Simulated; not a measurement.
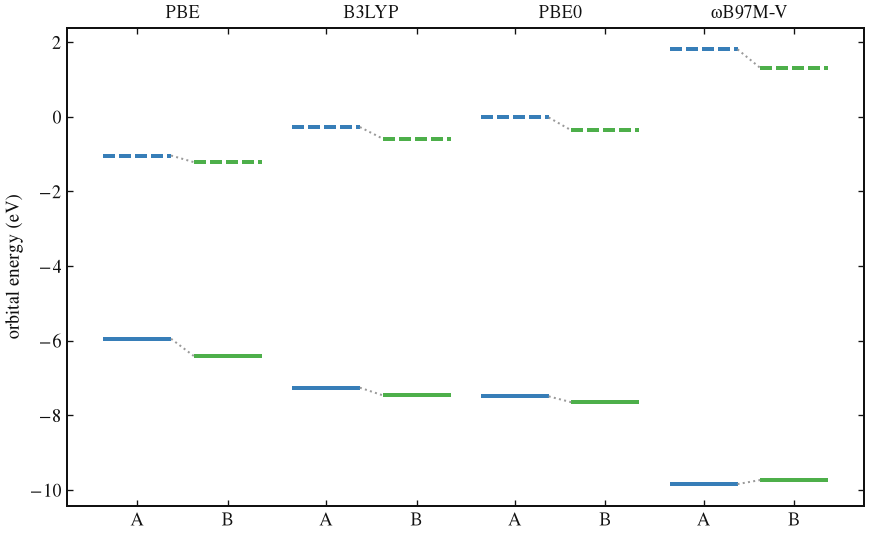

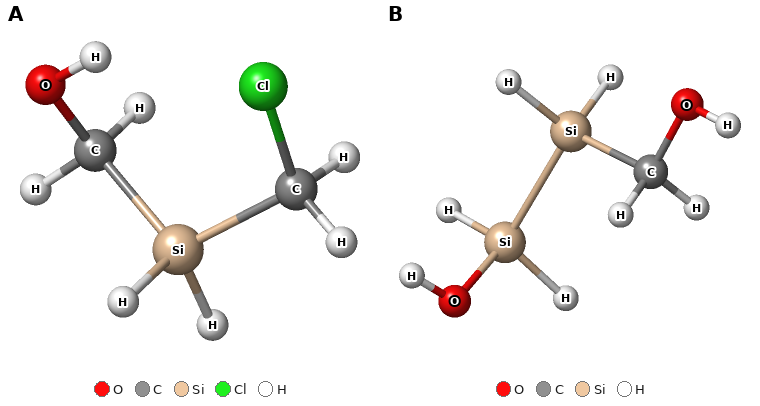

One change: A, C₂H₇ClOSi (SMILES OC[SiH2]CCl), becomes B, CH₈O₂Si₂ (SMILES OC[SiH2][SiH2]O). CH₂Cl (bound through C) on Si is replaced by SiH₃O (bound through Si). HOMO (solid) and LUMO (dashed) computed in def2-TZVPP at PBE0-D4/def2-TZVP geometries, both minima by their frequencies, gas phase. Empty levels above zero depend strongly on the basis.

Question: What does the change do to HOMO and LUMO?

Answer: PBE: the HOMO falls by 0.46 eV, the LUMO falls by 0.18 eV, and the separation goes from 4.91 to 5.20 eV. B3LYP: the HOMO falls by 0.20 eV, the LUMO falls by 0.31 eV, and the separation goes from 6.99 to 6.88 eV. PBE0: the HOMO falls by 0.16 eV, the LUMO falls by 0.35 eV, and the separation goes from 7.47 to 7.29 eV. ωB97M-V: the HOMO rises by 0.11 eV, the LUMO falls by 0.50 eV, and the separation goes from 11.65 to 11.05 eV.

Question: Do the functionals agree on the effect?

Answer: Not on every direction; the HOMO shift lies between −0.46 and 0.11 eV and the LUMO shift between −0.50 and −0.18 eV, while the separations themselves differ by up to 6.7 eV between functionals.

Known limits of this run: one conformer of each flexible molecule.
